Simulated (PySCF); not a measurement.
Run report: C$_{4}$H$_{11}$Si (charge −1), excited-state calculation

C$_{4}$H$_{11}$Si, charge −1, computed with TDDFT wB97X-D/def2-SVPD, vertical, IEF-PCM tetrahydrofuran (non-equilibrium linear response), core orbitals frozen in the response (PySCF 2.14.0).

The geometry comes from this level: PBE0-D3(BJ)/def2-SVP. It belongs to a series of runs on one base structure; here: solvent tetrahydrofuran.

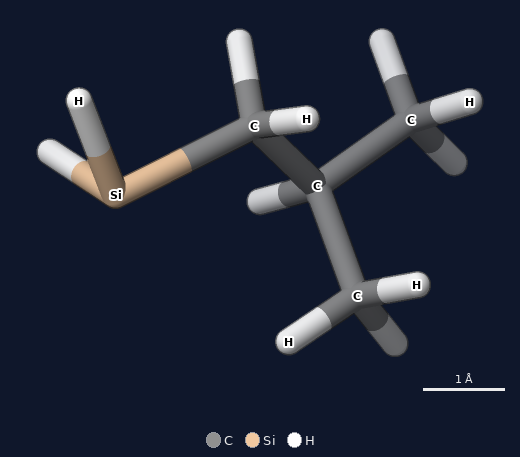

**Figure 1.** The input geometry (stick view, seen at a tilt). Bond lengths as drawn: C–C 1.53 Å, C–H 1.10 to 1.11 Å, C–Si 1.99 Å and H–Si 1.56 Å.

## Input
```
{"job": {"kind": "uv", "xc": "wB97X-D", "basis": "def2-SVPD", "solvent": "tetrahydrofuran", "nstates": 6, "ntriplets": 0}, "charge": -1, "multiplicity": 1}
C     -1.321630    -0.627822     1.129870
C     -0.344790    -0.391597    -0.021791
C     -1.071615     0.198845    -1.225907
C      0.852219     0.470437     0.391947
Si     2.325537     0.544299    -0.948543
H     -2.168454    -1.276257     0.836908
H     -1.743511     0.331514     1.480067
H     -0.816388    -1.095621     1.991268
H      0.049079    -1.381721    -0.327587
H     -1.534529     1.166294    -0.958208
H     -0.350938     0.389339    -2.038040
H     -1.872423    -0.466423    -1.595797
H      1.235810     0.104193     1.362330
H      0.491979     1.503746     0.576782
H      3.301431     1.335544    -0.029905
H      2.933852    -0.838710    -0.556965
```

The first line tells a small driver script what to run in PySCF; the rest is the geometry in Å.

Hardware: 1 CPU thread, shared host.

Launched with:
```bash
OMP_NUM_THREADS=1 python <driver script> task.json out
```

## Log
```
coarse grid: 12792 points
cycle   1  E = -448.2474138248  dE = -1.798e-02  |g| = 3.234e-01  |ddm| = 4.883e+00
cycle   2  E = -448.2734880655  dE = -2.607e-02  |g| = 2.369e-01  |ddm| = 1.387e+00
cycle   3  E = -448.2886915462  dE = -1.520e-02  |g| = 3.599e-02  |ddm| = 4.723e-01
cycle   4  E = -448.2892067123  dE = -5.152e-04  |g| = 1.453e-02  |ddm| = 2.029e-01
cycle   5  E = -448.2893109271  dE = -1.042e-04  |g| = 4.017e-03  |ddm| = 1.088e-01
cycle   6  E = -448.2893293398  dE = -1.841e-05  |g| = 1.856e-03  |ddm| = 6.930e-02
cycle   7  E = -448.2893335685  dE = -4.229e-06  |g| = 5.278e-04  |ddm| = 3.613e-02
final grid: 115856 points
cycle   8  E = -448.3548102558  dE = -9.610e-05  |g| = 2.845e-03  |ddm| = 1.471e-01
cycle   9  E = -448.3548130612  dE = -2.805e-06  |g| = 1.594e-03  |ddm| = 2.296e-02
cycle  10  E = -448.3548137413  dE = -6.801e-07  |g| = 5.198e-04  |ddm| = 6.274e-03
cycle  11  E = -448.3548138624  dE = -1.211e-07  |g| = 1.224e-04  |ddm| = 4.501e-03
cycle  12  E = -448.3548138724  dE = -9.935e-09  |g| = 5.158e-05  |ddm| = 1.335e-03
cycle  13  E = -448.3548138755  dE = -3.113e-09  |g| = 1.872e-05  |ddm| = 1.076e-03
cycle  14  E = -448.3548138759  dE = -4.409e-10  |g| = 6.753e-06  |ddm| = 3.935e-04
```

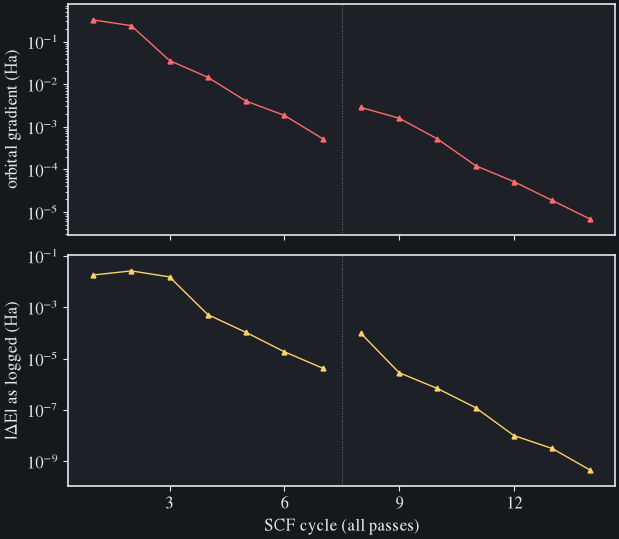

**Figure 2.** Convergence of the self-consistent field: orbital gradient and size of the energy change against the SCF cycle. The dotted line marks the change from a coarse to the final integration grid. The first 7 cycles use a coarse grid, the final grid takes over at cycle 8, and the field converges after 14 cycles in all.

```
converged SCF energy = -448.3548138759

Static polarisability (au): isotropic 143.800, principal 132.310 142.704 156.384

Singlet excitations
state   eV       nm        f      main configurations
  1   4.4380    279.4   0.14630   H->L 0.67, H->L+1 0.18, H->L+3 0.09
  2   4.5743    271.0   0.22131   H->L+1 0.70, H->L+3 0.22
  3   4.9485    250.5   0.18217   H->L+2 0.80
  4   5.9471    208.5   0.04143   H->L+3 0.19, H->L+4 0.18, H->L+7 0.15
  5   6.1343    202.1   0.05764   H->L+5 0.55, H->L+4 0.15, H->L+2 0.09
  6   6.2176    199.4   0.03688   H->L+4 0.32, H->L+5 0.23, H->L+3 0.18
```

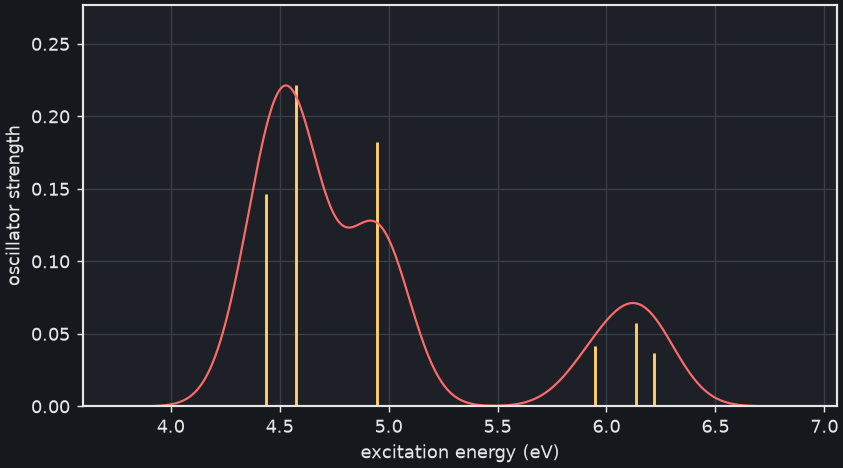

**Figure 3.** Computed excitations as sticks (degenerate states added up, dark ones marked on the axis), with a Gaussian envelope of 0.35 eV full width at half maximum, scaled to the tallest. Of the 6 states the lowest lies at 4.44 eV (f = 0.146); the strongest line is at 4.57 eV, or 271 nm (f = 0.221).

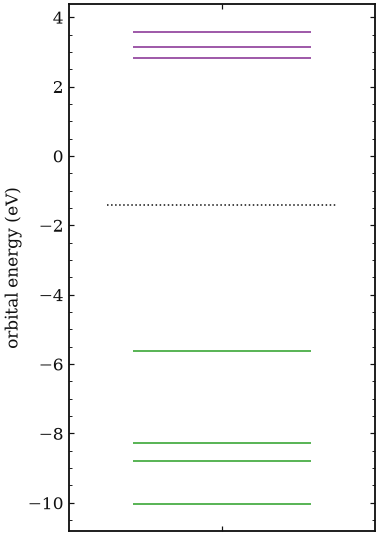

**Figure 4.** Orbital energies near the frontier; the dotted line parts filled from empty levels, and levels within 0.02 eV of each other stand side by side. Highest filled −5.64 eV, lowest empty 2.84 eV, 8.48 eV apart.

## Results in brief

| quantity | value |
| --- | --- |
| outcome | converged |
| total energy | −448.354814 hartree |
| HOMO | −5.64 eV |
| LUMO | 2.84 eV |
| mean polarisability | 143.80 a.u. |
| lowest excitation | 4.44 eV |
| wall time | 35 s |
| peak memory | 0.94 GiB |

Hardware: one thread of AMD EPYC. The machine was shared with other jobs.
